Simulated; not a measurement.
# TaNH₄Cl₄: molecular dynamics (part 1 of 5)

TaNH₄Cl₄, computed with RKS PBE0-D4/def2-SVP.

It belongs to a series of runs on one base structure; here: dynamics from the highest image of the converged band. Figures and captions count atoms from 1; the log counts them from 0 in places.

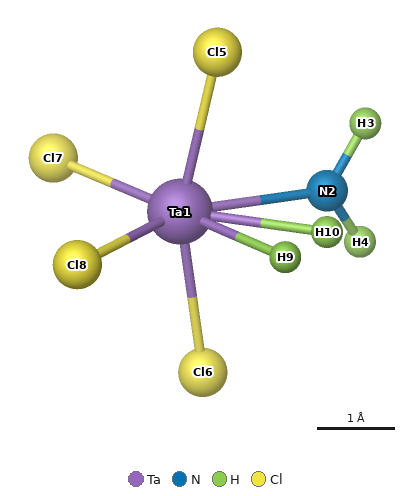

Fig. 1: The input geometry (ball-and-stick view, seen at a tilt; atoms are numbered from 1 in the order of the input). Sticks mark near contacts. Bond lengths as drawn: Cl–Ta 2.31 to 2.33 Å, H–N 1.02 Å, H–Ta 1.95 to 1.99 Å and N–Ta 2.12 Å.

### Input
```yaml
crystal:
  periodic: [false, false, false]
  atoms:
    - { symbol: Ta, position_ang: [0.073618, -0.158602, 0.12874] }
    - { symbol: "N", position_ang: [2.179894, 0.055187, 0.222984] }
    - { symbol: H, position_ang: [2.674587, 0.29654, 1.078007] }
    - { symbol: H, position_ang: [2.768554, 0.109622, -0.604402] }
    - { symbol: Cl, position_ang: [0.323555, -0.019134, 2.438515] }
    - { symbol: Cl, position_ang: [0.577963, -0.522547, -2.114124] }
    - { symbol: Cl, position_ang: [-0.98531, 1.876101, -0.15593] }
    - { symbol: Cl, position_ang: [-1.804943, -1.503919, 0.172614] }
    - { symbol: H, position_ang: [0.939524, -1.885356, 0.368519] }
    - { symbol: H, position_ang: [1.741157, -1.228192, 0.340377] }
basis:
  gaussian: { orbitals: def2-SVP }
hamiltonian:
  xc: pbe0
  dispersion: d4
md:
  timestep: 0.5
  n_steps: 187
  ensemble: nve
  temperature: 300.0
  initial_velocities: maxwell_boltzmann
  seed: 5935
```

Launch command:
```bash
dft run input.yaml --threads 4 --pin off --max-ram 5120MiB --backend cpu --events-out ev --progress --plain --runs-dir out
```

### What the program printed
```
Engine: dft, aarch64-unknown-linux-gnu
Functional definition: PBE0
  parameter a = 0.25
  parameter kappa = 0.804
  parameter beta = 0.06672455060314922
  exchange = (1 - a)*pbe_x(kappa = kappa, mu = beta*pi^2/3) + a*exact_x
  correlation = pbe_c(beta = beta)
1422 factors; integrals over basis functions are off by at most 3.0e-4 eV
mean field evaluation 1: about -53162.1041 eV, gradient 5.3e1 eV
mean field evaluation 2: about -53121.4220 eV, gradient 1.4e2 eV
mean field evaluation 4: about -53167.7908 eV, gradient 1.2e1 eV
mean field evaluation 8: about -53168.2023 eV, gradient 8.0e-1 eV
mean field evaluation 16: about -53168.2042 eV, gradient 1.3e-4 eV
mean field -53168.20419242 eV, -1953.8954653682 hartree, gradient 3.1e-5 eV, S^2 0.000000; 0 other end points of the search recorded, 0 dependent functions left out
the calculation of the forces begins
reference -53168.20423972 eV, -1953.8954671063 hartree; 46, 46 occupied and 92, 92 virtual orbitals, 1422 factors
md step     0: t =     0.00 fs  T =   300.0 K  F+E_penalty+E_count = -53168.52301506 eV  E_kin = 0.310224 eV  conserved = -53168.21279107 eV  (31 SCF iters)
these checks for a lower state are left out or cut short: starts, cluster_reference, orbital_swaps, neighbouring_geometries, increment
1422 factors; integrals over basis functions are off by at most 3.0e-4 eV
mean field -53168.20031866 eV, -1953.8953230104 hartree, gradient 2.4e-5 eV, S^2 0.000000; 0 other end points of the search recorded, 0 dependent functions left out
the calculation of the forces begins
reference -53168.20036600 eV, -1953.8953247497 hartree; 46, 46 occupied and 92, 92 virtual orbitals, 1422 factors
md step     1: t =     0.50 fs  T =   296.2 K  F+E_penalty+E_count = -53168.51897498 eV  E_kin = 0.306301 eV  conserved = -53168.21267377 eV  (34 SCF iters, 3 dispersion substeps)
[... from here on the SCF iterations and repeated set-up lines of each step are left out, up to the last step ...]
md step     2: t =     1.00 fs  T =   286.4 K  F+E_penalty+E_count = -53168.50857239 eV  E_kin = 0.296144 eV  conserved = -53168.21242824 eV  (34 SCF iters, 3 dispersion substeps)
md step     3: t =     1.50 fs  T =   274.1 K  F+E_penalty+E_count = -53168.49557284 eV  E_kin = 0.283408 eV  conserved = -53168.21216442 eV  (34 SCF iters, 3 dispersion substeps)
md step     4: t =     2.00 fs  T =   263.2 K  F+E_penalty+E_count = -53168.48409541 eV  E_kin = 0.272119 eV  conserved = -53168.21197682 eV  (35 SCF iters, 3 dispersion substeps)
md step     5: t =     2.50 fs  T =   256.4 K  F+E_penalty+E_count = -53168.47709785 eV  E_kin = 0.265177 eV  conserved = -53168.21192074 eV  (35 SCF iters, 3 dispersion substeps)
md step     6: t =     3.00 fs  T =   254.8 K  F+E_penalty+E_count = -53168.47548204 eV  E_kin = 0.263479 eV  conserved = -53168.21200272 eV  (35 SCF iters, 3 dispersion substeps)
md step     7: t =     3.50 fs  T =   257.0 K  F+E_penalty+E_count = -53168.47797544 eV  E_kin = 0.265790 eV  conserved = -53168.21218547 eV  (33 SCF iters, 3 dispersion substeps)
md step     8: t =     4.00 fs  T =   260.5 K  F+E_penalty+E_count = -53168.48172661 eV  E_kin = 0.269327 eV  conserved = -53168.21239935 eV  (33 SCF iters, 3 dispersion substeps)
md step     9: t =     4.50 fs  T =   262.0 K  F+E_penalty+E_count = -53168.48343496 eV  E_kin = 0.270880 eV  conserved = -53168.21255473 eV  (34 SCF iters, 3 dispersion substeps)
md step    10: t =     5.00 fs  T =   259.4 K  F+E_penalty+E_count = -53168.48076503 eV  E_kin = 0.268196 eV  conserved = -53168.21256898 eV  (34 SCF iters, 3 dispersion substeps)
md step    11: t =     5.50 fs  T =   252.6 K  F+E_penalty+E_count = -53168.47362719 eV  E_kin = 0.261223 eV  conserved = -53168.21240384 eV  (34 SCF iters, 3 dispersion substeps)
md step    12: t =     6.00 fs  T =   244.3 K  F+E_penalty+E_count = -53168.46470864 eV  E_kin = 0.252598 eV  conserved = -53168.21211031 eV  (33 SCF iters, 3 dispersion substeps)
md step    13: t =     6.50 fs  T =   238.6 K  F+E_penalty+E_count = -53168.45861680 eV  E_kin = 0.246780 eV  conserved = -53168.21183691 eV  (34 SCF iters, 3 dispersion substeps)
md step    14: t =     7.00 fs  T =   239.7 K  F+E_penalty+E_count = -53168.45960118 eV  E_kin = 0.247843 eV  conserved = -53168.21175801 eV  (34 SCF iters, 3 dispersion substeps)
md step    15: t =     7.50 fs  T =   248.5 K  F+E_penalty+E_count = -53168.46895627 eV  E_kin = 0.257002 eV  conserved = -53168.21195468 eV  (34 SCF iters, 3 dispersion substeps)
md step    16: t =     8.00 fs  T =   262.6 K  F+E_penalty+E_count = -53168.48384586 eV  E_kin = 0.271498 eV  conserved = -53168.21234807 eV  (34 SCF iters, 3 dispersion substeps)
md step    17: t =     8.50 fs  T =   276.3 K  F+E_penalty+E_count = -53168.49848846 eV  E_kin = 0.285736 eV  conserved = -53168.21275204 eV  (34 SCF iters, 3 dispersion substeps)
md step    18: t =     9.00 fs  T =   284.3 K  F+E_penalty+E_count = -53168.50697369 eV  E_kin = 0.293986 eV  conserved = -53168.21298802 eV  (32 SCF iters, 3 dispersion substeps)
md step    19: t =     9.50 fs  T =   283.4 K  F+E_penalty+E_count = -53168.50605081 eV  E_kin = 0.293090 eV  conserved = -53168.21296075 eV  (35 SCF iters, 3 dispersion substeps)
md step    20: t =    10.00 fs  T =   274.6 K  F+E_penalty+E_count = -53168.49665757 eV  E_kin = 0.283989 eV  conserved = -53168.21266864 eV  (35 SCF iters, 3 dispersion substeps)
md step    21: t =    10.50 fs  T =   262.7 K  F+E_penalty+E_count = -53168.48389830 eV  E_kin = 0.271702 eV  conserved = -53168.21219663 eV  (35 SCF iters, 3 dispersion substeps)
md step    22: t =    11.00 fs  T =   255.2 K  F+E_penalty+E_count = -53168.47557380 eV  E_kin = 0.263856 eV  conserved = -53168.21171826 eV  (35 SCF iters, 3 dispersion substeps)
md step    23: t =    11.50 fs  T =   259.0 K  F+E_penalty+E_count = -53168.47933921 eV  E_kin = 0.267872 eV  conserved = -53168.21146675 eV  (35 SCF iters, 3 dispersion substeps)
md step    24: t =    12.00 fs  T =   278.0 K  F+E_penalty+E_count = -53168.49910984 eV  E_kin = 0.287495 eV  conserved = -53168.21161460 eV  (34 SCF iters, 3 dispersion substeps)
md step    25: t =    12.50 fs  T =   309.9 K  F+E_penalty+E_count = -53168.53255311 eV  E_kin = 0.320425 eV  conserved = -53168.21212793 eV  (35 SCF iters, 3 dispersion substeps)
md step    26: t =    13.00 fs  T =   347.1 K  F+E_penalty+E_count = -53168.57168709 eV  E_kin = 0.358923 eV  conserved = -53168.21276371 eV  (35 SCF iters, 3 dispersion substeps)
md step    27: t =    13.50 fs  T =   380.4 K  F+E_penalty+E_count = -53168.60659001 eV  E_kin = 0.393365 eV  conserved = -53168.21322526 eV  (35 SCF iters, 3 dispersion substeps)
md step    28: t =    14.00 fs  T =   402.9 K  F+E_penalty+E_count = -53168.62995947 eV  E_kin = 0.416634 eV  conserved = -53168.21332587 eV  (35 SCF iters, 3 dispersion substeps)
md step    29: t =    14.50 fs  T =   413.0 K  F+E_penalty+E_count = -53168.64009050 eV  E_kin = 0.427048 eV  conserved = -53168.21304268 eV  (35 SCF iters, 3 dispersion substeps)
md step    30: t =    15.00 fs  T =   414.7 K  F+E_penalty+E_count = -53168.64129646 eV  E_kin = 0.428795 eV  conserved = -53168.21250154 eV  (35 SCF iters, 3 dispersion substeps)
md step    31: t =    15.50 fs  T =   415.8 K  F+E_penalty+E_count = -53168.64193792 eV  E_kin = 0.430006 eV  conserved = -53168.21193226 eV  (35 SCF iters, 3 dispersion substeps)
md step    32: t =    16.00 fs  T =   424.7 K  F+E_penalty+E_count = -53168.65080405 eV  E_kin = 0.439220 eV  conserved = -53168.21158408 eV  (35 SCF iters, 3 dispersion substeps)
md step    33: t =    16.50 fs  T =   446.4 K  F+E_penalty+E_count = -53168.67324171 eV  E_kin = 0.461632 eV  conserved = -53168.21160971 eV  (34 SCF iters, 3 dispersion substeps)
md step    34: t =    17.00 fs  T =   480.5 K  F+E_penalty+E_count = -53168.70884359 eV  E_kin = 0.496851 eV  conserved = -53168.21199242 eV  (35 SCF iters, 3 dispersion substeps)
md step    35: t =    17.50 fs  T =   521.4 K  F+E_penalty+E_count = -53168.75172908 eV  E_kin = 0.539147 eV  conserved = -53168.21258243 eV  (35 SCF iters, 3 dispersion substeps)
md step    36: t =    18.00 fs  T =   560.6 K  F+E_penalty+E_count = -53168.79286453 eV  E_kin = 0.579680 eV  conserved = -53168.21318446 eV  (35 SCF iters, 3 dispersion substeps)
md step    37: t =    18.50 fs  T =   589.5 K  F+E_penalty+E_count = -53168.82320727 eV  E_kin = 0.609615 eV  conserved = -53168.21359269 eV  (32 SCF iters, 3 dispersion substeps)
md step    38: t =    19.00 fs  T =   603.0 K  F+E_penalty+E_count = -53168.83710281 eV  E_kin = 0.623519 eV  conserved = -53168.21358363 eV  (35 SCF iters, 3 dispersion substeps)
md step    39: t =    19.50 fs  T =   602.2 K  F+E_penalty+E_count = -53168.83575146 eV  E_kin = 0.622754 eV  conserved = -53168.21299774 eV  (35 SCF iters, 3 dispersion substeps)
md step    40: t =    20.00 fs  T =   596.8 K  F+E_penalty+E_count = -53168.82916053 eV  E_kin = 0.617142 eV  conserved = -53168.21201823 eV  (35 SCF iters, 3 dispersion substeps)
md step    41: t =    20.50 fs  T =   600.9 K  F+E_penalty+E_count = -53168.83270655 eV  E_kin = 0.621387 eV  conserved = -53168.21131929 eV  (35 SCF iters, 3 dispersion substeps)
md step    42: t =    21.00 fs  T =   624.1 K  F+E_penalty+E_count = -53168.85692149 eV  E_kin = 0.645368 eV  conserved = -53168.21155396 eV  (34 SCF iters, 3 dispersion substeps)
md step    43: t =    21.50 fs  T =   663.0 K  F+E_penalty+E_count = -53168.89821571 eV  E_kin = 0.685640 eV  conserved = -53168.21257607 eV  (35 SCF iters, 3 dispersion substeps)
md step    44: t =    22.00 fs  T =   703.5 K  F+E_penalty+E_count = -53168.94105972 eV  E_kin = 0.727480 eV  conserved = -53168.21357941 eV  (35 SCF iters, 3 dispersion substeps)
md step    45: t =    22.50 fs  T =   730.9 K  F+E_penalty+E_count = -53168.96971328 eV  E_kin = 0.755760 eV  conserved = -53168.21395376 eV  (35 SCF iters, 3 dispersion substeps)
md step    46: t =    23.00 fs  T =   738.9 K  F+E_penalty+E_count = -53168.97769732 eV  E_kin = 0.764039 eV  conserved = -53168.21365878 eV  (35 SCF iters, 3 dispersion substeps)
md step    47: t =    23.50 fs  T =   731.1 K  F+E_penalty+E_count = -53168.96904718 eV  E_kin = 0.756063 eV  conserved = -53168.21298403 eV  (34 SCF iters, 3 dispersion substeps)
md step    48: t =    24.00 fs  T =   717.4 K  F+E_penalty+E_count = -53168.95406179 eV  E_kin = 0.741801 eV  conserved = -53168.21226073 eV  (34 SCF iters, 3 dispersion substeps)
md step    49: t =    24.50 fs  T =   707.9 K  F+E_penalty+E_count = -53168.94377181 eV  E_kin = 0.732027 eV  conserved = -53168.21174438 eV  (34 SCF iters, 3 dispersion substeps)
md step    50: t =    25.00 fs  T =   710.0 K  F+E_penalty+E_count = -53168.94579907 eV  E_kin = 0.734194 eV  conserved = -53168.21160469 eV  (34 SCF iters, 3 dispersion substeps)
md step    51: t =    25.50 fs  T =   725.5 K  F+E_penalty+E_count = -53168.96214195 eV  E_kin = 0.750209 eV  conserved = -53168.21193291 eV  (34 SCF iters, 3 dispersion substeps)
md step    52: t =    26.00 fs  T =   749.7 K  F+E_penalty+E_count = -53168.98794453 eV  E_kin = 0.775265 eV  conserved = -53168.21267930 eV  (34 SCF iters, 3 dispersion substeps)
md step    53: t =    26.50 fs  T =   772.1 K  F+E_penalty+E_count = -53169.01198447 eV  E_kin = 0.798427 eV  conserved = -53168.21355774 eV  (34 SCF iters, 3 dispersion substeps)
md step    54: t =    27.00 fs  T =   780.4 K  F+E_penalty+E_count = -53169.02109071 eV  E_kin = 0.807016 eV  conserved = -53168.21407459 eV  (34 SCF iters, 3 dispersion substeps)
md step    55: t =    27.50 fs  T =   768.1 K  F+E_penalty+E_count = -53169.00801361 eV  E_kin = 0.794243 eV  conserved = -53168.21377081 eV  (34 SCF iters, 3 dispersion substeps)
md step    56: t =    28.00 fs  T =   740.3 K  F+E_penalty+E_count = -53168.97818658 eV  E_kin = 0.765525 eV  conserved = -53168.21266133 eV  (33 SCF iters, 3 dispersion substeps)
md step    57: t =    28.50 fs  T =   713.0 K  F+E_penalty+E_count = -53168.94879654 eV  E_kin = 0.737269 eV  conserved = -53168.21152801 eV  (34 SCF iters, 3 dispersion substeps)
md step    58: t =    29.00 fs  T =   701.6 K  F+E_penalty+E_count = -53168.93685929 eV  E_kin = 0.725508 eV  conserved = -53168.21135080 eV  (34 SCF iters, 3 dispersion substeps)
md step    59: t =    29.50 fs  T =   708.8 K  F+E_penalty+E_count = -53168.94516769 eV  E_kin = 0.732978 eV  conserved = -53168.21218920 eV  (34 SCF iters, 3 dispersion substeps)
md step    60: t =    30.00 fs  T =   723.5 K  F+E_penalty+E_count = -53168.96135868 eV  E_kin = 0.748189 eV  conserved = -53168.21316952 eV  (34 SCF iters, 3 dispersion substeps)
md step    61: t =    30.50 fs  T =   731.8 K  F+E_penalty+E_count = -53168.97030794 eV  E_kin = 0.756734 eV  conserved = -53168.21357348 eV  (34 SCF iters, 3 dispersion substeps)
md step    62: t =    31.00 fs  T =   727.0 K  F+E_penalty+E_count = -53168.96510032 eV  E_kin = 0.751730 eV  conserved = -53168.21337018 eV  (34 SCF iters, 3 dispersion substeps)
md step    63: t =    31.50 fs  T =   711.1 K  F+E_penalty+E_count = -53168.94826932 eV  E_kin = 0.735370 eV  conserved = -53168.21289948 eV  (33 SCF iters, 3 dispersion substeps)
md step    64: t =    32.00 fs  T =   690.9 K  F+E_penalty+E_count = -53168.92685617 eV  E_kin = 0.714398 eV  conserved = -53168.21245799 eV  (34 SCF iters, 3 dispersion substeps)
md step    65: t =    32.50 fs  T =   672.4 K  F+E_penalty+E_count = -53168.90745826 eV  E_kin = 0.695314 eV  conserved = -53168.21214444 eV  (34 SCF iters, 3 dispersion substeps)
md step    66: t =    33.00 fs  T =   660.2 K  F+E_penalty+E_count = -53168.89466486 eV  E_kin = 0.682696 eV  conserved = -53168.21196861 eV  (34 SCF iters, 3 dispersion substeps)
md step    67: t =    33.50 fs  T =   656.9 K  F+E_penalty+E_count = -53168.89129427 eV  E_kin = 0.679291 eV  conserved = -53168.21200281 eV  (33 SCF iters, 3 dispersion substeps)
md step    68: t =    34.00 fs  T =   662.2 K  F+E_penalty+E_count = -53168.89715894 eV  E_kin = 0.684799 eV  conserved = -53168.21235965 eV  (33 SCF iters, 3 dispersion substeps)
md step    69: t =    34.50 fs  T =   671.0 K  F+E_penalty+E_count = -53168.90688700 eV  E_kin = 0.693903 eV  conserved = -53168.21298445 eV  (34 SCF iters, 3 dispersion substeps)
md step    70: t =    35.00 fs  T =   674.5 K  F+E_penalty+E_count = -53168.91096747 eV  E_kin = 0.697459 eV  conserved = -53168.21350846 eV  (33 SCF iters, 3 dispersion substeps)
md step    71: t =    35.50 fs  T =   665.8 K  F+E_penalty+E_count = -53168.90186783 eV  E_kin = 0.688443 eV  conserved = -53168.21342455 eV  (34 SCF iters, 3 dispersion substeps)
md step    72: t =    36.00 fs  T =   646.8 K  F+E_penalty+E_count = -53168.88143421 eV  E_kin = 0.668813 eV  conserved = -53168.21262137 eV  (33 SCF iters, 3 dispersion substeps)
md step    73: t =    36.50 fs  T =   628.6 K  F+E_penalty+E_count = -53168.86181112 eV  E_kin = 0.650027 eV  conserved = -53168.21178414 eV  (35 SCF iters, 3 dispersion substeps)
md step    74: t =    37.00 fs  T =   622.2 K  F+E_penalty+E_count = -53168.85521377 eV  E_kin = 0.643436 eV  conserved = -53168.21177825 eV  (35 SCF iters, 3 dispersion substeps)
md step    75: t =    37.50 fs  T =   627.8 K  F+E_penalty+E_count = -53168.86178015 eV  E_kin = 0.649244 eV  conserved = -53168.21253595 eV  (34 SCF iters, 3 dispersion substeps)
md step    76: t =    38.00 fs  T =   635.6 K  F+E_penalty+E_count = -53168.87043577 eV  E_kin = 0.657228 eV  conserved = -53168.21320749 eV  (31 SCF iters, 3 dispersion substeps)
md step    77: t =    38.50 fs  T =   635.9 K  F+E_penalty+E_count = -53168.87086899 eV  E_kin = 0.657611 eV  conserved = -53168.21325831 eV  (35 SCF iters, 3 dispersion substeps)
md step    78: t =    39.00 fs  T =   627.6 K  F+E_penalty+E_count = -53168.86177172 eV  E_kin = 0.648946 eV  conserved = -53168.21282596 eV  (35 SCF iters, 3 dispersion substeps)
md step    79: t =    39.50 fs  T =   616.1 K  F+E_penalty+E_count = -53168.84943122 eV  E_kin = 0.637122 eV  conserved = -53168.21230887 eV  (35 SCF iters, 3 dispersion substeps)
md step    80: t =    40.00 fs  T =   609.0 K  F+E_penalty+E_count = -53168.84171875 eV  E_kin = 0.629733 eV  conserved = -53168.21198569 eV  (34 SCF iters, 3 dispersion substeps)
md step    81: t =    40.50 fs  T =   610.7 K  F+E_penalty+E_count = -53168.84342009 eV  E_kin = 0.631499 eV  conserved = -53168.21192093 eV  (35 SCF iters, 3 dispersion substeps)
md step    82: t =    41.00 fs  T =   622.1 K  F+E_penalty+E_count = -53168.85533829 eV  E_kin = 0.643262 eV  conserved = -53168.21207631 eV  (35 SCF iters, 3 dispersion substeps)
md step    83: t =    41.50 fs  T =   641.0 K  F+E_penalty+E_count = -53168.87524130 eV  E_kin = 0.662824 eV  conserved = -53168.21241752 eV  (35 SCF iters, 3 dispersion substeps)
md step    84: t =    42.00 fs  T =   662.7 K  F+E_penalty+E_count = -53168.89818492 eV  E_kin = 0.685296 eV  conserved = -53168.21288861 eV  (35 SCF iters, 3 dispersion substeps)
md step    85: t =    42.50 fs  T =   680.6 K  F+E_penalty+E_count = -53168.91705123 eV  E_kin = 0.703748 eV  conserved = -53168.21330282 eV  (35 SCF iters, 3 dispersion substeps)
md step    86: t =    43.00 fs  T =   688.9 K  F+E_penalty+E_count = -53168.92569406 eV  E_kin = 0.712353 eV  conserved = -53168.21334085 eV  (35 SCF iters, 3 dispersion substeps)
md step    87: t =    43.50 fs  T =   687.8 K  F+E_penalty+E_count = -53168.92406259 eV  E_kin = 0.711287 eV  conserved = -53168.21277552 eV  (35 SCF iters, 3 dispersion substeps)
md step    88: t =    44.00 fs  T =   685.9 K  F+E_penalty+E_count = -53168.92113302 eV  E_kin = 0.709232 eV  conserved = -53168.21190115 eV  (35 SCF iters, 3 dispersion substeps)
md step    89: t =    44.50 fs  T =   694.6 K  F+E_penalty+E_count = -53168.92985859 eV  E_kin = 0.718275 eV  conserved = -53168.21158375 eV  (34 SCF iters, 3 dispersion substeps)
md step    90: t =    45.00 fs  T =   717.8 K  F+E_penalty+E_count = -53168.95462774 eV  E_kin = 0.742308 eV  conserved = -53168.21231988 eV  (34 SCF iters, 3 dispersion substeps)
md step    91: t =    45.50 fs  T =   745.7 K  F+E_penalty+E_count = -53168.98453094 eV  E_kin = 0.771065 eV  conserved = -53168.21346594 eV  (34 SCF iters, 3 dispersion substeps)
md step    92: t =    46.00 fs  T =   762.5 K  F+E_penalty+E_count = -53169.00246159 eV  E_kin = 0.788443 eV  conserved = -53168.21401901 eV  (34 SCF iters, 3 dispersion substeps)
md step    93: t =    46.50 fs  T =   760.0 K  F+E_penalty+E_count = -53168.99963669 eV  E_kin = 0.785942 eV  conserved = -53168.21369509 eV  (34 SCF iters, 3 dispersion substeps)
md step    94: t =    47.00 fs  T =   742.3 K  F+E_penalty+E_count = -53168.98045222 eV  E_kin = 0.767550 eV  conserved = -53168.21290190 eV  (32 SCF iters, 3 dispersion substeps)
md step    95: t =    47.50 fs  T =   720.2 K  F+E_penalty+E_count = -53168.95690605 eV  E_kin = 0.744741 eV  conserved = -53168.21216486 eV  (34 SCF iters, 3 dispersion substeps)
md step    96: t =    48.00 fs  T =   704.6 K  F+E_penalty+E_count = -53168.94041506 eV  E_kin = 0.728634 eV  conserved = -53168.21178112 eV  (34 SCF iters, 3 dispersion substeps)
md step    97: t =    48.50 fs  T =   701.2 K  F+E_penalty+E_count = -53168.93689700 eV  E_kin = 0.725100 eV  conserved = -53168.21179711 eV  (34 SCF iters, 3 dispersion substeps)
md step    98: t =    49.00 fs  T =   709.7 K  F+E_penalty+E_count = -53168.94608793 eV  E_kin = 0.733917 eV  conserved = -53168.21217089 eV  (34 SCF iters, 3 dispersion substeps)
md step    99: t =    49.50 fs  T =   724.8 K  F+E_penalty+E_count = -53168.96233248 eV  E_kin = 0.749499 eV  conserved = -53168.21283328 eV  (34 SCF iters, 3 dispersion substeps)
md step   100: t =    50.00 fs  T =   736.8 K  F+E_penalty+E_count = -53168.97551817 eV  E_kin = 0.761933 eV  conserved = -53168.21358555 eV  (34 SCF iters, 3 dispersion substeps)
md step   101: t =    50.50 fs  T =   735.1 K  F+E_penalty+E_count = -53168.97416779 eV  E_kin = 0.760132 eV  conserved = -53168.21403537 eV  (34 SCF iters, 3 dispersion substeps)
```

Timing: the PBE0-D4/def2-SVP dynamics run behind this (10 atoms in its input) needed 12 min of wall time on 4 threads of Arm Neoverse V2, with a peak memory of 0.46 GiB. The host was shared with other jobs. The program was a development build.
